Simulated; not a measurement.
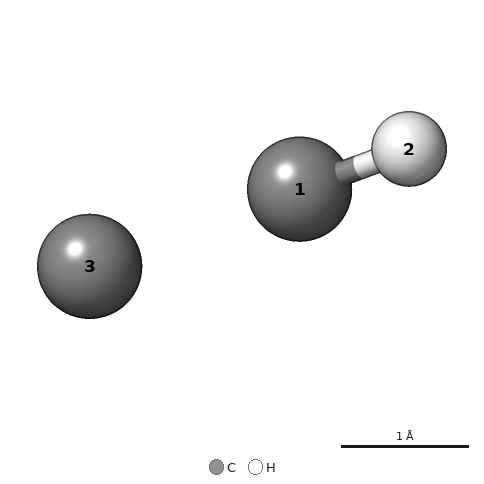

Figure made from data computed with an electronic-structure code.

The atoms are numbered. The species is neutral and a spin doublet. Geometry: a fixed input geometry, not necessarily a minimum.

Which atoms are bonded, and how long are the bonds?

| bond | length (Å) |
| --- | --- |
| C1–H2 | 1.047 |
